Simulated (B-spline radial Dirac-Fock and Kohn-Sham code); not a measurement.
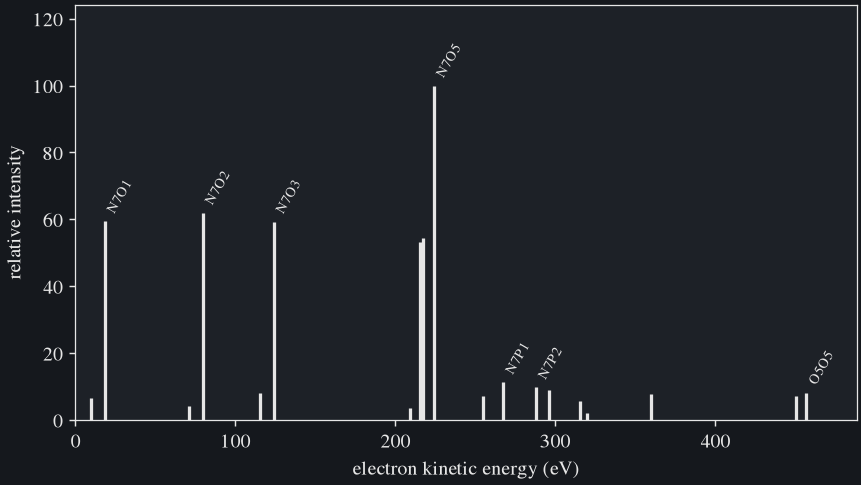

Auger and Coster–Kronig groups that fill an N5 (4d5/2) hole, as sticks. Kinetic energies count from the vacuum level; very weak lines are left out. Species: Ac⁺. Computed with a B-spline radial atomic code: independent-particle Coulomb rates on relativistic LDA orbitals, configuration-average energies from Dirac–Fock. Widths ruled by Coster–Kronig decay come out up to twice the measured ones in this model.

### How wide is the N5 level from this decay?

The non-radiative width is 6.37 eV.
